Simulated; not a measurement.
# TiO2 monolayer (2H): a soft mode frozen in, part 2 of 3

Wanted: the energy along a soft mode of TiO2 monolayer (2H) and the structure at the end.

DFT LDA, scalar-relativistic, plane waves, PAW.

So far, highest frequency on the path or at a solved wavevector (cm⁻¹): step 2 (phonons on a q mesh) 748. Also lowest frequency on the path (cm⁻¹): step 2 -307.

## Step 4: The mode frozen in, largest atomic shift 0.22 Å

The atoms are moved along the unstable eigenvector, the largest shift by 0.22 Å, with the cell fixed.

input.yaml reads:

```yaml
crystal:
  lattice:
    - [2.8240035933, 0.0, 0.0]
    - [-1.4120017967, 2.4456588521, 0.0]
    - [0.0, 0.0, 28.7]
  atoms:
    - { symbol: Ti, position: [0.3333333333, 0.6666666667, 0.3484320557] }
    - { symbol: O, position: [0.6216890117, 0.2433780234, 0.3871158937] }
    - { symbol: O, position: [0.7116443216, 0.4232886433, 0.3097482178] }
  periodic: [true, true, false]
kpoints:
  mp_grid: { grid: [12, 12, 1] }
hamiltonian:
  xc: lda
scf:
  occupations: { method: gaussian, width: 0.02 }
output:
  forces: true
  stress: true
  eigenvalues: true
```

The run is started by

```sh
dft run input.yaml --threads 8 --pin off --max-ram 14336MiB --backend cpu --events-out ev --progress --plain --runs-dir out
```

Numbers of over 12 decimals in the logs are rounded to 6 here.

The log of the run:

```text
[...]
Crystal: 3 atoms, lattice volume = 198.218 Å³
Basis set: ecut = 420 eV, 3899 PW (Γ)
Bands: 16, of which v1, the nominal top of the filled ones, is band 12 counted from 1 (11 counted from 0)
Symmetry: 2 space group operations
[...]
k-points: 43 of 144 (time reversal used)
[...]
--- Band table (eV; the first three rows and the last of 43) ---
  k-point 0: bands = [... 8 lower, -11.8116, -10.3911, -10.3568, -9.1224, -5.3391, -4.8136, -4.7915, -3.3679]
  k-point 1: bands = [... 8 lower, -11.7421, -10.5934, -10.4417, -9.0852, -5.5516, -4.7752, -4.6943, -3.3434]
  k-point 2: bands = [... 8 lower, -11.5876, -11.0351, -10.6161, -9.0875, -6.0125, -4.7000, -4.5276, -3.2695]
  k-point 42: bands = [... 8 lower, -11.7925, -11.0354, -10.7157, -9.3553, -6.9435, -4.7434, -3.8411, -3.2502]
[key lines of the parts left out:]
SCF converged after 10 iterations
Free energy (F): -3563.369497 eV
Fermi energy:    -7.957848 eV
P = ½ c Tr σ = 3.4173 N/m
```

Run time: 1.5 s. Hardware: 8 threads of Intel Xeon 6975P-C (Granite Rapids), shared host; peak memory 0.57 GiB; 7.6 s of CPU time.

Numbers from this step:

| Item | Value |
| --- | --- |
| gap on the k-mesh | 1.960 eV |
| energy from the undistorted cell | -35.22 meV/atom |

The energy, extrapolated to zero smearing, is -35.22 meV/atom against the undistorted cell.

## Step 5: Energy along the mode, all amplitudes (two of the runs are shown above)

An imaginary frequency means negative curvature, so the energy should fall and then rise again as anharmonic terms take over.

This step gave:

```yaml
depth_at_the_lowest_point_sampled: 35.22 meV/atom
largest_atomic_shift_at_that_point: 0.22 Å
```

The energy from the parent by largest atomic shift:

```
largest atomic shift (Å)  energy from the parent (meV/atom)
                   0.000                                  0
                   0.040                              -2.87
                   0.080                              -10.3
                   0.140                              -24.5
                   0.220                              -35.2
                   0.320                              -14.1
                   0.450                                102
```

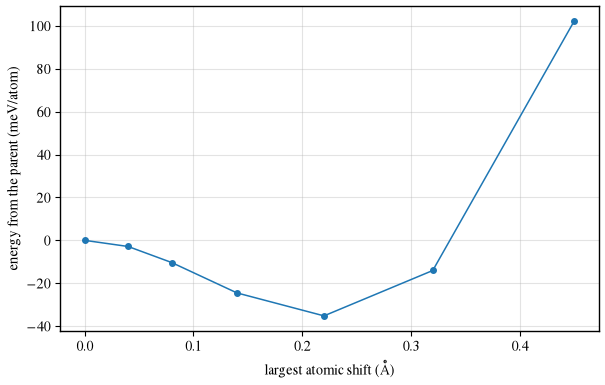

Energy from the parent against largest atomic shift.

Displacement at unit largest shift by atom:

```
atom  x (Å)  y (Å)  z (Å)  size
 Ti1   0.00   0.00   0.00  0.00
  O2   0.00  -1.00   0.00  1.00
  O3   0.00   1.00   0.00  1.00
```

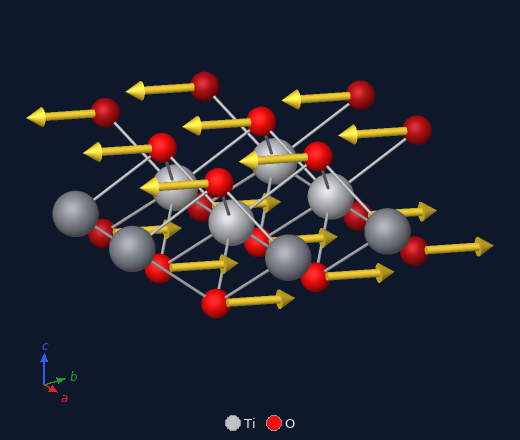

Displacement at unit largest shift as arrows, the longest 1 Å. 2×2×1 cells are drawn. Some periodic images of atoms are drawn too.

The lowest of the steps tried is at 0.22 Å, 35.2 meV/atom below the parent; the bottom of the well need not coincide with a step.

## Step 6: Relaxing from the distorted cell

Starting from the lowest point found, all atoms and the cell are let go, so that strain and other modes of the same symmetry can join in.

input.yaml, as its differences from that of step 4:

```diff
@@ -15,3 +15,3 @@
 scf:
-  occupations: { method: gaussian, width: 0.02 }
+  occupations: { method: fixed }
 output:
@@ -20 +20,10 @@
   eigenvalues: true
+  write_density: true
+  write_potential: true
+  elf: true
+  volumetric_format: npy
+relax:
+  adjacent_minimum: "off"
+  f_tol: 0.002
+  max_steps: 120
+  cell: { stress_2d_tol: 0.005 }
```

The log of the run:

```text
[...]
Crystal: 3 atoms, lattice volume = 198.218 Å³
Basis set: ecut = 420 eV, 3899 PW (Γ)
Bands: 16, of which v1, the nominal top of the filled ones, is band 12 counted from 1 (11 counted from 0)
Symmetry: 2 space group operations
[...]
k-points: 43 of 144 (time reversal used)
[...]
SCF iter   1: F=—  HF=-3563.405121 eV  |F-HF|=—  |Δ(HF+E_count)|=         —  Δρ=1.08e-2  dr2=2.01e-1  ethr=1.77e-3  ⟨swp⟩=7.5  Hψ=4559  notcnv=0  defer=84
[...]
SCF iter  10: F=-3563.369497 eV  HF=-3563.369497 eV  |F-HF|=2.54e-9  |Δ(HF+E_count)|=   1.08e-8  Δρ=1.41e-6  dr2=3.53e-9  ethr=4.17e-10  ⟨swp⟩=22.6  Hψ=8079  notcnv=0
SCF 1 converged in 10 iterations: F = -3563.369497 eV  dr2 = 3.53e-9
[...]
relax step   1: F+E_penalty+E_count = -3563.36949729 eV  Δ(F+E_penalty+E_count) = +0.000e0 eV  max|allowed force component| = 8.102e-1 eV/Å  Δτ_max = 0.0000 Å  P = +3.417 N/m  Ω = 198.218 Å³  fix = [c, alpha, beta]  reactions: c +0.000 N/m; alpha +0.000 N/m/rad  (10 SCF iters, dr2 threshold 1.00e-7 eV, accepted)
Crystal: 3 atoms, lattice volume = 204.413 Å³
Basis set: ecut = 420 eV, 4007 PW (Γ)
[...]
iter 1 solved again at ethr=3.99e-5 eV; its pass at ethr=3.10e-3 eV (dr2=9.57e-3 eV) is discarded
[...]
SCF iter   9: F=-3563.399595 eV  HF=-3563.399595 eV  |F-HF|=5.02e-10  |Δ(HF+E_count)|=  1.55e-10  Δρ=1.19e-6  dr2=1.05e-9  ethr=1.28e-10  ⟨swp⟩=10.8  Hψ=5922  notcnv=0
SCF 2 converged in 9 iterations: F = -3563.399595 eV  dr2 = 1.05e-9
relax step   2: F+E_penalty+E_count = -3563.39959469 eV  Δ(F+E_penalty+E_count) = -3.010e-2 eV  max|allowed force component| = 5.431e-1 eV/Å  Δτ_max = 0.0300 Å  P = +0.118 N/m  Ω = 204.413 Å³  energy of the carried Pulay correction = -6.149e-3 eV  fix = [c, alpha, beta]  reactions: c -0.000 N/m; alpha -0.000 N/m/rad  (9 SCF iters, dr2 threshold 3.00e-7 eV, accepted)
Crystal: 3 atoms, lattice volume = 205.645 Å³
Basis set: ecut = 420 eV, 4027 PW (Γ)
[...]
SCF iter  11: F=-3563.426652 eV  HF=-3563.426652 eV  |F-HF|=2.46e-10  |Δ(HF+E_count)|=  2.96e-11  Δρ=3.07e-7  dr2=2.48e-10  ethr=1.38e-12  ⟨swp⟩=8.8  Hψ=5091  notcnv=0
SCF 3 converged in 11 iterations: F = -3563.426652 eV  dr2 = 2.48e-10
relax step   3: F+E_penalty+E_count = -3563.42665184 eV  Δ(F+E_penalty+E_count) = -2.706e-2 eV  max|allowed force component| = 4.895e-1 eV/Å  Δτ_max = 0.0348 Å  P = -0.310 N/m  Ω = 205.645 Å³  energy of the carried Pulay correction = -7.349e-3 eV  fix = [c, alpha, beta]  reactions: c -0.000 N/m; alpha +0.000 N/m/rad  (11 SCF iters, dr2 threshold 3.00e-7 eV, accepted)
[... from here on, the SCF cycles and remarks between the steps are left out ...]
relax step   4: F+E_penalty+E_count = -3563.60263903 eV  Δ(F+E_penalty+E_count) = -1.760e-1 eV  max|allowed force component| = 9.476e-1 eV/Å  Δτ_max = 0.1952 Å  P = +0.767 N/m  Ω = 210.358 Å³  energy of the carried Pulay correction = -1.187e-2 eV  fix = [c, alpha, beta]  reactions: c -0.000 N/m; alpha -0.000 N/m/rad  (11 SCF iters, dr2 threshold 3.00e-7 eV, accepted)
relax step   5: F+E_penalty+E_count = -3563.94447644 eV  Δ(F+E_penalty+E_count) = -3.418e-1 eV  max|allowed force component| = 1.464e0 eV/Å  Δτ_max = 0.1959 Å  P = +0.601 N/m  Ω = 214.885 Å³  energy of the carried Pulay correction = -1.612e-2 eV  fix = [c, alpha, beta]  reactions: c -0.000 N/m; alpha -0.000 N/m/rad  (11 SCF iters, dr2 threshold 3.00e-7 eV, accepted)
relax step   6: F+E_penalty+E_count = -3564.28466482 eV  Δ(F+E_penalty+E_count) = -3.402e-1 eV  max|allowed force component| = 1.592e0 eV/Å  Δτ_max = 0.1949 Å  P = -2.029 N/m  Ω = 218.743 Å³  energy of the carried Pulay correction = -1.967e-2 eV  fix = [c, alpha, beta]  reactions: c -0.000 N/m; alpha +0.000 N/m/rad  (11 SCF iters, dr2 threshold 3.00e-7 eV, accepted)
relax step   7: F+E_penalty+E_count = -3564.54694842 eV  Δ(F+E_penalty+E_count) = -2.623e-1 eV  max|allowed force component| = 5.420e-1 eV/Å  Δτ_max = 0.1949 Å  P = -1.480 N/m  Ω = 217.691 Å³  energy of the carried Pulay correction = -1.871e-2 eV  fix = [c, alpha, beta]  reactions: c +0.000 N/m; alpha +0.000 N/m/rad  (9 SCF iters, dr2 threshold 3.00e-7 eV, accepted)
relax step   8: F+E_penalty+E_count = -3564.58235720 eV  Δ(F+E_penalty+E_count) = -3.541e-2 eV  max|allowed force component| = 8.797e-1 eV/Å  Δτ_max = 0.0932 Å  P = +0.034 N/m  Ω = 214.905 Å³  energy of the carried Pulay correction = -1.614e-2 eV  fix = [c, alpha, beta]  reactions: c +0.000 N/m; alpha -0.000 N/m/rad  (10 SCF iters, dr2 threshold 3.00e-7 eV, accepted)
relax step   9: F+E_penalty+E_count = -3564.63390786 eV  Δ(F+E_penalty+E_count) = -5.155e-2 eV  max|allowed force component| = 2.463e-2 eV/Å  Δτ_max = 0.0643 Å  P = -0.163 N/m  Ω = 213.114 Å³  energy of the carried Pulay correction = -1.447e-2 eV  fix = [c, alpha, beta]  reactions: c -0.000 N/m; alpha +0.000 N/m/rad  (10 SCF iters, dr2 threshold 3.00e-7 eV, accepted)
relax step  10: F+E_penalty+E_count = -3564.63436979 eV  Δ(F+E_penalty+E_count) = -4.619e-4 eV  max|allowed force component| = 1.358e-2 eV/Å  Δτ_max = 0.0010 Å  P = +0.167 N/m  Ω = 212.649 Å³  energy of the carried Pulay correction = -1.404e-2 eV  fix = [c, alpha, beta]  reactions: c +0.000 N/m; alpha -0.000 N/m/rad  (6 SCF iters, dr2 threshold 6.85e-8 eV, accepted)
relax step  11: F+E_penalty+E_count = -3564.63420546 eV  Δ(F+E_penalty+E_count) = +1.643e-4 eV  max|allowed force component| = 1.075e-4 eV/Å  Δτ_max = 0.0001 Å  P = +0.005 N/m  Ω = 212.867 Å³  energy of the carried Pulay correction = -1.424e-2 eV  fix = [c, alpha, beta]  reactions: c +0.000 N/m; alpha -0.000 N/m/rad  (6 SCF iters, dr2 threshold 4.98e-8 eV, accepted)
relax step  12: F+E_penalty+E_count = -3564.63419827 eV  Δ(F+E_penalty+E_count) = +7.188e-6 eV  max|allowed force component| = 1.235e-4 eV/Å  Δτ_max = 0.0000 Å  P = +0.000 N/m  Ω = 212.875 Å³  energy of the carried Pulay correction = -1.425e-2 eV  fix = [c, alpha, beta]  reactions: c +0.000 N/m; alpha -0.000 N/m/rad  (6 SCF iters, dr2 threshold 5.11e-11 eV, accepted)
relax step  13: F+E_penalty+E_count = -3564.65728254 eV  Δ(F+E_penalty+E_count) = -2.308e-2 eV  max|allowed force component| = 2.505e-4 eV/Å  Δτ_max = 0.0000 Å  P = +0.590 N/m  Ω = 212.875 Å³  fix = [c, alpha, beta]  reactions: c +0.000 N/m; alpha -0.000 N/m/rad  stress off target by 5.90e-1 N/m on what of the cell is left free  SCF on the basis re-selected at this cell (its energy is not comparable with the rows above)  (11 SCF iters)
relax step  14: F+E_penalty+E_count = -3564.65698380 eV  Δ(F+E_penalty+E_count) = +2.987e-4 eV  max|allowed force component| = 7.797e-4 eV/Å  Δτ_max = 0.0031 Å  P = +0.044 N/m  Ω = 213.910 Å³  energy of the carried Pulay correction = -1.008e-3 eV  fix = [c, alpha, beta]  reactions: c +0.000 N/m; alpha -0.000 N/m/rad  (7 SCF iters, dr2 threshold 3.00e-7 eV, accepted)
relax step  15: F+E_penalty+E_count = -3564.65690073 eV  Δ(F+E_penalty+E_count) = +8.307e-5 eV  max|allowed force component| = 2.588e-4 eV/Å  Δτ_max = 0.0003 Å  P = -0.002 N/m  Ω = 213.997 Å³  energy of the carried Pulay correction = -1.096e-3 eV  fix = [c, alpha, beta]  reactions: c -0.000 N/m; alpha +0.000 N/m/rad  (5 SCF iters, dr2 threshold 3.20e-9 eV, accepted)
relax step  16: F+E_penalty+E_count = -3564.65690503 eV  Δ(F+E_penalty+E_count) = -4.299e-6 eV  max|allowed force component| = 3.285e-5 eV/Å  Δτ_max = 0.0000 Å  P = +0.000 N/m  Ω = 213.993 Å³  energy of the carried Pulay correction = -1.091e-3 eV  fix = [c, alpha, beta]  reactions: c +0.000 N/m; alpha -0.000 N/m/rad  (8 SCF iters, accepted)
relax step  17: F+E_penalty+E_count = -3564.65690498 eV  Δ(F+E_penalty+E_count) = +5.035e-8 eV  max|allowed force component| = 2.210e-5 eV/Å  Δτ_max = 0.0000 Å  P = +0.000 N/m  Ω = 213.993 Å³  energy of the carried Pulay correction = -1.091e-3 eV  fix = [c, alpha, beta]  reactions: c +0.000 N/m; alpha -0.000 N/m/rad  (5 SCF iters, accepted)
relax step  18: F+E_penalty+E_count = -3564.65785005 eV  Δ(F+E_penalty+E_count) = -9.451e-4 eV  max|allowed force component| = 2.205e-5 eV/Å  Δτ_max = 0.0000 Å  P = +0.008 N/m  Ω = 213.993 Å³  fix = [c, alpha, beta]  reactions: c +0.000 N/m; alpha -0.000 N/m/rad  stress off target by 7.84e-3 N/m on what of the cell is left free  SCF on the basis re-selected at this cell (its energy is not comparable with the rows above)  (10 SCF iters)
relax step  19: F+E_penalty+E_count = -3564.65783551 eV  Δ(F+E_penalty+E_count) = +1.454e-5 eV  max|allowed force component| = 1.432e-4 eV/Å  Δτ_max = 0.0001 Å  P = +0.000 N/m  Ω = 214.008 Å³  energy of the carried Pulay correction = -1.467e-5 eV  fix = [c, alpha, beta]  reactions: c +0.000 N/m; alpha -0.000 N/m/rad  (6 SCF iters, dr2 threshold 1.03e-10 eV, accepted)
[...]
SCF iter   1: F=—  HF=-3564.657783 eV  |F-HF|=—  |Δ(HF+E_count)|=         —  Δρ=7.84e-7  dr2=1.02e-9  ethr=1.22e-7  ⟨swp⟩=6.3  Hψ=7541  notcnv=0  defer=85
eigensolver tolerance schedule: the retry pair's looser diagonalisation over-reported the residual by 28809.73 of it (diagonalisation noise at an unbounded share of the residual, at the tolerance the schedule requests for it); recorded, not acted on — ethr = c·dr2/N_el stays at c = 1.0e-1
SCF iter   2: F=—  HF=-3564.657854 eV  |F-HF|=—  |Δ(HF+E_count)|=   7.06e-5  Δρ=5.93e-7  dr2=1.24e-9  ethr=4.24e-12  ⟨swp⟩=6.7  Hψ=2851  notcnv=0  defer=85
[...]
SCF iter   8: F=-3564.657854 eV  HF=-3564.657854 eV  |F-HF|=0.00e0  |Δ(HF+E_count)|=  8.19e-12  Δρ=6.90e-9  dr2=1.61e-13  ethr=1.00e-12  ⟨swp⟩=15.7  Hψ=5365  notcnv=0
SCF 20 converged in 8 iterations: F = -3564.657854 eV  dr2 = 1.61e-13
relax step  20: F+E_penalty+E_count = -3564.65785403 eV  Δ(F+E_penalty+E_count) = -1.852e-5 eV  max|allowed force component| = 1.462e-4 eV/Å  Δτ_max = 0.0000 Å  P = +0.000 N/m  Ω = 214.008 Å³  fix = [c, alpha, beta]  reactions: c +0.000 N/m; alpha -0.000 N/m/rad  stress off target by 3.31e-4 N/m on what of the cell is left free  SCF on the basis re-selected at this cell (its energy is not comparable with the rows above)  (8 SCF iters)
[...]
WARN: The output density's exchange-correlation potential varies sharply where the density is thin. Do not read a vacuum level from v_tot or v_xc, or from such a field of the output density. On a cell that repeats whose density bears no net charge and no dipole along the vacuum's axis use v_es (v_loc + v_h of the components); under efield.dipole_correction with no amplitude use v_es + v_field, which holds any externa [...]
SCF converged after 8 iterations
Free energy (F): -3564.657854 eV
[...]
Internal energy: -3564.657854 eV  (E = F + TS)
E sigma→0 (E₀):  -3564.657854 eV
Fermi energy:    -8.647061 eV
[...]
--- Forces (eV/Å), atoms counted from 1 ---
  atom   1  Ti    -0.00000000     0.00002294     0.00042274
  atom   2  O     -0.00000000     0.00000332     0.00032216
  atom   3  O      0.00000000     0.00000085     0.00015316
  max |Σ_I F_I| component: 8.98e-4 eV/Å
--- 2D stress c σ (N/m, compression-positive) ---
        0.000222       0.000000      -0.000000
        0.000000       0.000331       0.000000
       -0.000000       0.000000       0.000000
  P = ½ c Tr σ = 0.0003 N/m
--- Band table (eV; the first three rows and the last of 43) ---
  k-point 0: bands = [... 8 lower, -12.4649, -9.3892, -8.7798, -8.7798, -5.8246, -5.8246, -3.9408, -1.2676]
  k-point 1: bands = [... 8 lower, -12.3853, -9.2790, -9.1043, -8.9505, -5.7147, -5.6378, -3.9701, -1.5506]
  k-point 2: bands = [... 8 lower, -12.1029, -10.0361, -9.3169, -8.8594, -5.5316, -5.2394, -4.0681, -2.0297]
  k-point 42: bands = [... 8 lower, -11.2105, -10.4865, -10.3687, -9.1734, -5.2866, -4.6063, -4.5066, -1.9374]
--- Relaxed structure (17 steps of the walk, 17 accepted, 3 SCFs on fresh bases) ---
  F+E_penalty+E_count = -3564.65785403 eV   max|allowed force component| = 1.462e-4 eV/Å   (the final SCF, on the basis selected at the relaxed cell)
  cell:  # Å, volume = 214.0084 Å³
    - [2.934333, 2.999525504336558e-11, 0]
    - [-1.467166, 2.541205, 0]
    - [0, 0, 28.7]
  atoms:
    - { symbol: Ti, position: [0.222221, 0.444442, 0.348432] }
    - { symbol: O, position: [0.555556, 0.111111, 0.381576] }
    - { symbol: O, position: [0.888890, 0.777780, 0.315288] }
```

Elapsed: 39 s, on 8 threads; peak memory 0.68 GiB; 3.3 min of CPU time.

Relaxation path:

```
step  energy less that of the first step (eV)  largest force component (eV/Å)  volume (Å³)
   1                                   0.0000                          0.8102       198.22
   2                                  -0.0301                          0.5431       204.41
   3                                  -0.0572                          0.4895       205.65
   4                                  -0.2331                          0.9476       210.36
   5                                  -0.5750                          1.4636       214.89
   6                                  -0.9152                          1.5921       218.74
   7                                  -1.1775                          0.5420       217.69
   8                                  -1.2129                          0.8797       214.90
   9                                  -1.2644                          0.0246       213.11
  10                                  -1.2649                          0.0136       212.65
  11                                  -1.2647                          0.0001       212.87
  12                                  -1.2647                          0.0001       212.88
 13*                                  -1.2878                          0.0003       212.88
  14                                  -1.2875                          0.0008       213.91
  15                                  -1.2874                          0.0003       214.00
  16                                  -1.2874                          0.0000       213.99
  17                                  -1.2874                          0.0000       213.99
 18*                                  -1.2884                          0.0000       213.99
  19                                  -1.2883                          0.0001       214.01
 20*                                  -1.2884                          0.0001       214.01
```

Relaxation steps marked * repeat the geometry before them on a plane-wave basis chosen anew for their cell, so energy and pressure can jump there.

Forces are held to the 2 operations that the run works with; a distortion that breaks them can't arise in this run.

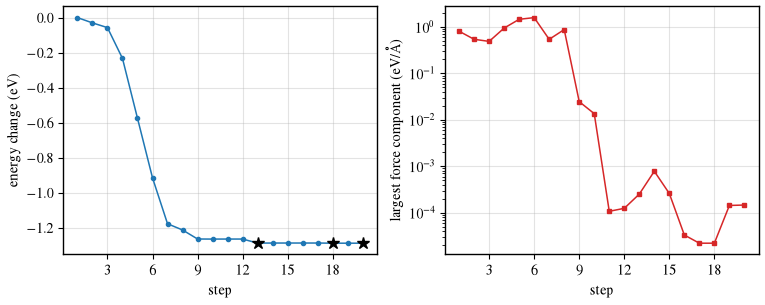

Energy and largest force along the relaxation. Stars mark steps on a basis chosen anew.

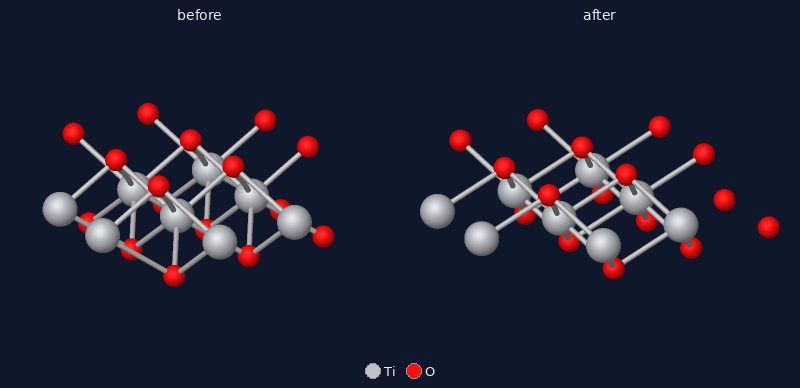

Before and after, at one scale. Bonds to atoms that aren't drawn are left out.

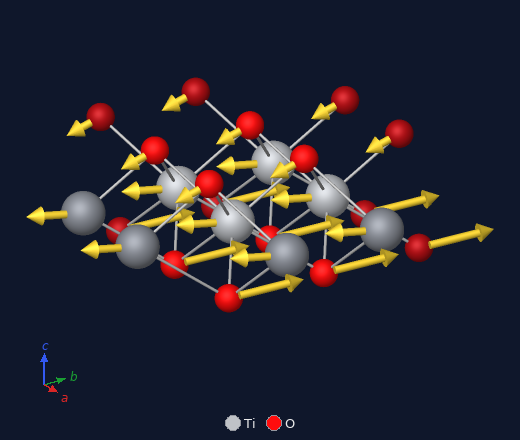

Displacements in the relaxation, exaggerated, measured against the changing cell; the longest in the cell stands for 0.91 Å. 2×2×1 cells are drawn. Some periodic images of atoms are drawn too.

```
cell as run  before  after  change
      a (Å)   2.824  2.934  +3.9 %
      b (Å)   2.824  2.934  +3.9 %
```

The atoms that moved most (Å, along periodic axes as changes of fractional coordinates times the final cell, across vacuum about the mean position):

```
atom     dx      dy      dz  length
  O3  0.000   0.901   0.159   0.915
 Ti1  0.000  -0.565   0.000   0.565
  O2  0.000  -0.336  -0.159   0.372
```

Final coordinates:

```cif
data_structure
_symmetry_space_group_name_H-M 'P 1'
_symmetry_Int_Tables_number 1
_cell_length_a 2.9343
_cell_length_b 2.9343
_cell_length_c 28.7000
_cell_angle_alpha 90.000
_cell_angle_beta 90.000
_cell_angle_gamma 120.000
_cell_volume 214.01
loop_
_atom_site_label
_atom_site_type_symbol
_atom_site_fract_x
_atom_site_fract_y
_atom_site_fract_z
_atom_site_occupancy
Ti1 Ti 0.22222 0.44444 0.34843 1
O2 O 0.55556 0.11111 0.38158 1
O3 O 0.88889 0.77778 0.31529 1
```

Numbers from this step:

```
gap on the k-mesh : 2.822 eV
area per atom     : 2.486 Å²
```

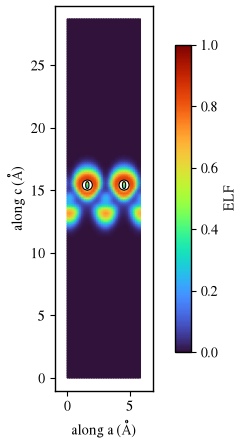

ELF in the ac plane at fractional y = 0.111, with atoms of O within 0.2 Å of it. It is the smooth field of the valence electrons, not physical close to the nuclei.

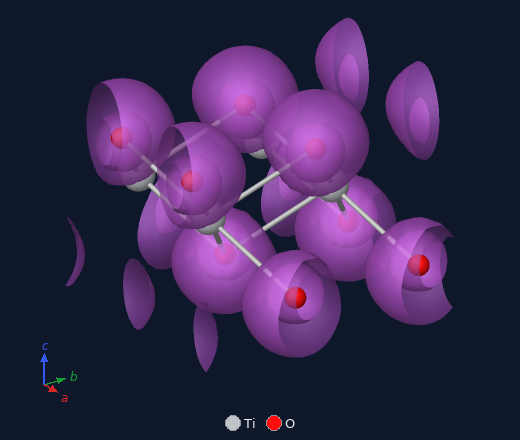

Surface of ELF = 0.77. 2×2×1 cells are drawn.

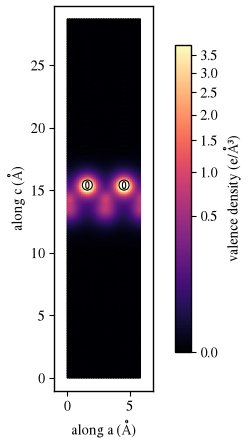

Valence density in the ac plane at fractional y = 0.111, with atoms of O within 0.2 Å of it. It is the smooth field of the valence electrons, not physical close to the nuclei. The colour scale is stretched toward low values.

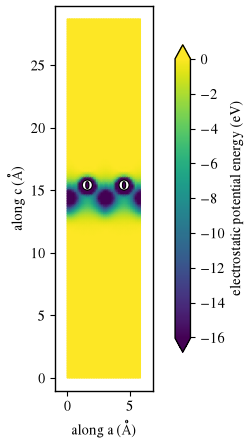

Electrostatic potential energy in the ac plane at fractional y = 0.111, with atoms of O within 0.2 Å of it. With pseudopotentials it is smooth inside the atoms' cores, unlike the true potential.

The distorted start has space group Cm; the relaxation ends in P-3m1.

(Continued in part 3 of 3.)

[Logs are printed without paths, hosts, clocks, repeated set-up lines and the standing remarks that a program may print on its own settings, such as how far it seeks lower states.]

[Hosts, paths, dates, database ids (printed as entryN), source tags and the programs' standing remarks are cut or masked in the printed files.]
